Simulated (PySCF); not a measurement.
# C$_{4}$H$_{8}$OSi: one change and its effect

System: C$_{4}$H$_{8}$OSi.
Method of run A: TDDFT PBE0/def2-TZVP, vertical, gas phase, core orbitals frozen in the response (PySCF 2.14.0).

The geometry comes from this level: PBE0-D3(BJ)/def2-SVP. Text and figures count atoms from 1; the logs count them from 0 in places.

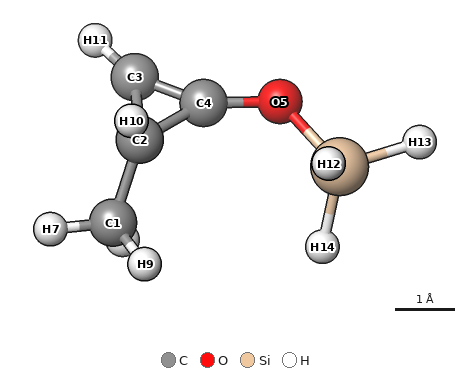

Figure 1. The input geometry (ball-and-stick view, seen at a tilt; atoms are numbered from 1 in the order of the input). Bond lengths as drawn: C–C 1.30 to 1.53 Å, C–H 1.09 to 1.11 Å, C–O 1.33 Å, H–Si 1.48 to 1.49 Å and O–Si 1.69 Å.

### Input file, run A
```
{"job": {"kind": "uv", "xc": "PBE0", "basis": "def2-TZVP"}, "charge": 0, "multiplicity": 1}
C      1.803929     1.660426     0.014796
C      0.879986     0.856624     0.906687
C      1.197753    -0.583152     1.312946
C      0.237435    -0.405522     0.459797
O     -0.703282    -0.921399    -0.318835
Si    -1.575324     0.045446    -1.403758
H      2.571379     2.184042     0.607951
H      2.320595     1.008577    -0.706981
H      1.250791     2.428169    -0.552298
H      0.337911     1.486767     1.637131
H      1.841943    -1.202751     1.928331
H     -2.225126     1.171589    -0.675415
H     -2.587171    -0.864695    -1.996552
H     -0.658728     0.580522    -2.450943
```

The first line tells a small driver script what to run in PySCF; the rest is the geometry in Å.

Command:
```bash
OMP_NUM_THREADS=1 python <driver script> task.json out
```

Hardware: 1 CPU thread, shared host.

### Output (run A)
```
coarse grid: 12016 points
cycle   1  E = -521.5214492797  dE =  7.619e-01  |g| = 6.201e-01  |ddm| = 2.878e+00
cycle   2  E = -521.4561920467  dE =  6.526e-02  |g| = 8.665e-01  |ddm| = 1.347e+00
cycle   3  E = -521.5930860814  dE = -1.369e-01  |g| = 1.258e-01  |ddm| = 8.708e-01
cycle   4  E = -521.5956115954  dE = -2.526e-03  |g| = 5.397e-02  |ddm| = 1.160e-01
cycle   5  E = -521.5962335282  dE = -6.219e-04  |g| = 1.902e-02  |ddm| = 5.383e-02
cycle   6  E = -521.5963162281  dE = -8.270e-05  |g| = 4.543e-03  |ddm| = 1.846e-02
cycle   7  E = -521.5963208172  dE = -4.589e-06  |g| = 8.960e-04  |ddm| = 4.293e-03
final grid: 110944 points
cycle   8  E = -521.5868632902  dE = -3.629e-05  |g| = 8.779e-03  |ddm| = 5.591e-02
cycle   9  E = -521.5868413230  dE =  2.197e-05  |g| = 1.368e-02  |ddm| = 1.435e-02
cycle  10  E = -521.5868781303  dE = -3.681e-05  |g| = 1.688e-03  |ddm| = 9.500e-03
cycle  11  E = -521.5868787211  dE = -5.908e-07  |g| = 3.823e-04  |ddm| = 1.573e-03
cycle  12  E = -521.5868787480  dE = -2.684e-08  |g| = 1.823e-04  |ddm| = 4.172e-04
cycle  13  E = -521.5868787560  dE = -7.991e-09  |g| = 2.233e-05  |ddm| = 1.632e-04
cycle  14  E = -521.5868787561  dE = -1.130e-10  |g| = 6.881e-06  |ddm| = 3.785e-05
converged SCF energy = -521.5868787561

Static polarisability (au): isotropic 74.550, principal 61.383 73.445 88.823

Singlet excitations
state   eV       nm        f      main configurations
  1   5.3476    231.9   0.00052   H->L 0.99
  2   6.2370    198.8   0.12632   H->L+1 0.92
  3   6.7006    185.0   0.01706   H-1->L 0.91
  4   6.7692    183.2   0.00824   H->L+2 0.92
  5   6.8127    182.0   0.00259   H-1->L+1 0.91
  6   7.0025    177.1   0.01568   H->L+3 0.90
  7   7.3888    167.8   0.00673   H->L+4 0.95
  8   7.6678    161.7   0.01778   H->L+5 0.74, H->L+7 0.14
  9   7.7578    159.8   0.01438   H->L+6 0.48, H-2->L+1 0.30, H->L+5 0.10
 10   7.8681    157.6   0.01567   H-2->L+1 0.46, H->L+6 0.33, H-2->L 0.09

Triplet excitations (Tamm-Dancoff, eV): 4.3026 5.2313 6.3707 6.4875
```

The input of run B differs as follows (lines with − go, lines with + come):
```diff
-"basis": "def2-TZVP"
+"basis": "6-31G*"
```

What does this change do to the results?

The total energy of run B is 78.3 kcal/mol higher, which measures the change of settings and not a stability. The HOMO goes from −6.55 to −6.31 eV. The LUMO goes from −0.10 to 0.23 eV. The dipole moment goes from 0.98 to 1.10 D. The lowest excitation goes from 5.35 to 5.41 eV. The strongest computed line goes from 6.24 to 6.86 eV (the strongest in each run, whichever transition that is). The number of SCF iterations is the same. The basis functions go from 240 to 104.

### Output (run B)
```
coarse grid: 12016 points
cycle   1  E = -521.4492406008  dE =  7.825e-01  |g| = 5.829e-01  |ddm| = 3.433e+00
cycle   2  E = -521.3974399074  dE =  5.180e-02  |g| = 7.889e-01  |ddm| = 1.147e+00
cycle   3  E = -521.5194386111  dE = -1.220e-01  |g| = 1.115e-01  |ddm| = 6.880e-01
cycle   4  E = -521.5217334035  dE = -2.295e-03  |g| = 4.113e-02  |ddm| = 1.322e-01
cycle   5  E = -521.5220901134  dE = -3.567e-04  |g| = 1.744e-02  |ddm| = 5.058e-02
cycle   6  E = -521.5221640939  dE = -7.398e-05  |g| = 3.180e-03  |ddm| = 1.781e-02
cycle   7  E = -521.5221663550  dE = -2.261e-06  |g| = 8.104e-04  |ddm| = 3.383e-03
final grid: 110944 points
cycle   8  E = -521.4621069755  dE = -1.185e-05  |g| = 8.092e-03  |ddm| = 1.743e-02
cycle   9  E = -521.4620900156  dE =  1.696e-05  |g| = 1.219e-02  |ddm| = 1.764e-02
cycle  10  E = -521.4621215743  dE = -3.156e-05  |g| = 1.563e-03  |ddm| = 1.094e-02
cycle  11  E = -521.4621221354  dE = -5.611e-07  |g| = 2.500e-04  |ddm| = 1.525e-03
cycle  12  E = -521.4621221480  dE = -1.262e-08  |g| = 1.050e-04  |ddm| = 3.127e-04
cycle  13  E = -521.4621221508  dE = -2.800e-09  |g| = 1.548e-05  |ddm| = 1.126e-04
cycle  14  E = -521.4621221509  dE = -5.207e-11  |g| = 6.239e-06  |ddm| = 2.410e-05
converged SCF energy = -521.4621221509

Static polarisability (au): isotropic 62.677, principal 48.980 61.525 77.526

Singlet excitations
state   eV       nm        f      main configurations
  1   5.4058    229.4   0.00015   H->L 0.99
  2   6.6564    186.3   0.07855   H->L+1 0.56, H-1->L 0.41
  3   6.8632    180.7   0.08246   H-1->L 0.57, H->L+1 0.37
  4   7.1204    174.1   0.00466   H-1->L+1 0.95
  5   7.2978    169.9   0.00348   H->L+2 0.99
  6   7.8143    158.7   0.00124   H->L+3 0.96
  7   8.0801    153.4   0.04757   H-2->L 0.46, H-2->L+1 0.41
  8   8.1320    152.5   0.05679   H-2->L+1 0.48, H-2->L 0.43
  9   8.2792    149.8   0.01273   H-3->L 0.87
 10   8.5137    145.6   0.00765   H->L+4 0.95

Triplet excitations (Tamm-Dancoff, eV): 4.4151 5.2812 6.5658 6.6597
```

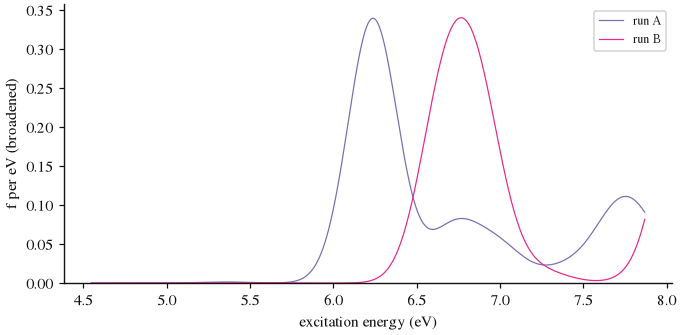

Figure 2. Absorption of the two runs from their computed states, each broadened by a Gaussian of 0.35 eV full width; the range ends where the shorter list of states ends.

### The two runs side by side

| quantity | run A | run B |
| --- | --- | --- |
| outcome | converged | converged |
| total energy (hartree) | −521.586879 | −521.462122 |
| HOMO (eV) | −6.55 | −6.31 |
| LUMO (eV) | −0.10 | 0.23 |
| dipole moment (D) | 0.98 | 1.10 |
| lowest excitation (eV) | 5.35 | 5.41 |
| SCF iterations | 14 | 14 |
| strongest computed line (eV) | 6.24 | 6.86 |
| basis functions | 240 | 104 |
| wall time (shared host) | 45 s | 13 s |

Hardware used for the timed runs behind this: one thread of Arm Neoverse V1. The machines were shared with other jobs.
